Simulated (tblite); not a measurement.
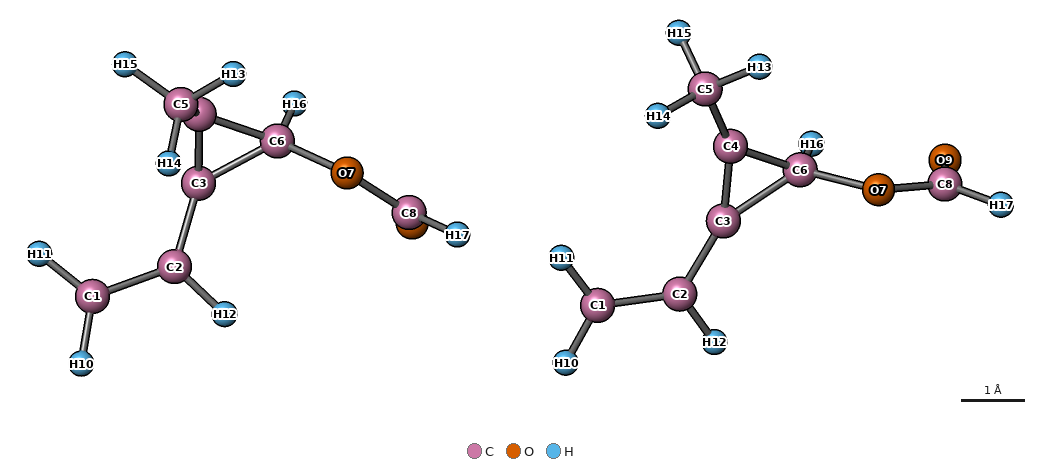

Two geometries of C₇H₈O₂ (charge +1, multiplicity 2), drawn at one scale. One is the start of a relaxation, the other its converged end. Style: ball-and-stick. Shown at a tilt.

Computed with GFN2-xTB geometry optimisation, gas phase in tblite. 

> Which one is relaxed?

The right one is the relaxed one. O9 moves most after the best rigid fit: 1.02 Å. Largest moves by element: O 1.02 Å, H 0.93 Å, C 0.83 Å. Some distances before and after: C1–C2 1.420 → 1.355 Å, C3–C6 1.430 → 1.490 Å, O7–C8 1.358 → 1.320 Å, C8–O9 1.229 → 1.191 Å. Bond angles that change, for instance: C2–C3–C4 128.9° → 152.5°, C3–C4–C5 129.5° → 151.0°, C5–C4–C6 128.6° → 144.1°. Groups turn about C6–O7 by about 40°. The energy falls by 1.538 eV in 105 geometry steps. The run took 2.3 s on 1 thread of Intel(R) Xeon(R) Processor @ 2.50GHz (shared host).
